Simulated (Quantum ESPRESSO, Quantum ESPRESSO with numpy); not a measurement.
## LaSb (invented, zincblende type): Seebeck coefficient, 300 K against p-type doping, fitted and tested on a withheld row

System: LaSb (invented, zincblende type), 1 La and 1 Sb in the cell, space group F-43m. Cell as run: a = 5.147, b = 5.147, c = 5.147 Å, angles 60.0, 60.0, 60.0°, 2 atoms. From the study “LaSb (invented, zincblende type): band edges, effective masses and transport”.

Method: DFT PBE, scalar-relativistic, plane waves, GBRV ultrasoft pseudopotentials (Quantum ESPRESSO 7.5). Settings shared by all rows: cutoff 40 Ry. Semilocal functionals usually give gaps that are too small, and light masses that are too light along with them. Spin–orbit coupling is left out, which can shift and split bands of the heavier elements. The structure was built on a prototype and is not known to exist; its stability against other structures was not tested.

Mean of the diagonal.

Results; the value marked ? is withheld:

| p-type doping (cm⁻³) | Seebeck coefficient, 300 K (μV/K) |
| --- | --- |
| 1.000e17 | 912.7 |
| 1.000e18 | 714.3 |
| 3.000e18 | 619.7 |
| 1.000e19 | 516.0 |
| 3.000e19 | ? |
| 1.000e20 | 318.1 |
| 3.000e20 | 224.7 |
| 1.000e21 | 126.0 |

Fit the rows given and predict the Seebeck coefficient, 300 K at p-type doping = 3.000e19 cm⁻³.

**Law.** For a non-degenerate semiconductor the Seebeck coefficient moves by (k/e) ln 10 = 198 μV/K for each decade of carriers, a straight line in log10 n. Only rows with |S| over 200 μV/K (a picked bound, near the onset of degeneracy) and past any maximum of |S| are used. In symbols, S = c0 + c1 log10 n, with Seebeck coefficient, 300 K in μV/K.

**Fit.** Least squares on 6 rows: the means are 18.8257 for log10 n and 550.917 for the value; the sums about the means are Sxx = 8.27271 and Sxy = -1637.56. So c1 = Sxy/Sxx = -197.948 and c0 = 550.917 − c1 × 18.8257 = 4277.41.

| p-type doping (cm⁻³) | log10 n | computed | fit | computed − fit |
| --- | --- | --- | --- | --- |
| 1.000e17 | 17 | 912.7 | 912.29 | 0.41 |
| 1.000e18 | 18 | 714.3 | 714.35 | -0.05 |
| 3.000e18 | 18.477 | 619.7 | 619.92 | -0.22 |
| 1.000e19 | 19 | 516.0 | 516.40 | -0.40 |
| 1.000e20 | 20 | 318.1 | 318.45 | -0.35 |
| 3.000e20 | 20.477 | 224.7 | 224.03 | 0.67 |

The slope is -198 μV/K a decade, 100 % of the non-degenerate 198.

**Prediction.** At p-type doping = 3.000e19 cm⁻³, log10 n = 19.477, so the law predicts 421.98 μV/K. The computed value is 421.4 μV/K, 0.58 below the prediction (0.1 % of it). The row lies between fitted rows, so this is an interpolation. The miss is 1.5 times the rms residual of the fit, 0.40.

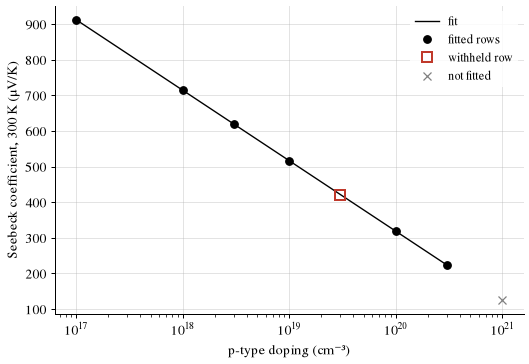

The rows, the fitted law and the withheld row.

Wall times in the study that this comes from, which may hold more runs than are used here (Quantum ESPRESSO's pw.x, PBE, LaSb, 2 atoms, cutoff 40 Ry), all on 4 MPI ranks of AMD EPYC 7R13 (Zen 3), shared host:

| run | k-mesh | dense mesh | runs | wall time |
| --- | --- | --- | --- | --- |
| SCF | 4×4×4 | – | 1 | 11 s |
| cell relaxation | 6×6×6 | – | 1 | 2.2 min |
| SCF | 6×6×6 | – | 1 | 10 s |
| states at fixed density | 16×16×16 | 16×16×16 | 1 | 22 s |
| bands at fixed density | – | – | 4 | 6.8 to 28 s each |

Each time is that of one step. Some steps read the files of earlier runs, which need not all be listed here.

[Hosts, paths, dates, database ids (printed as entryN), source tags and the programs' standing remarks are cut or masked in the printed files.]
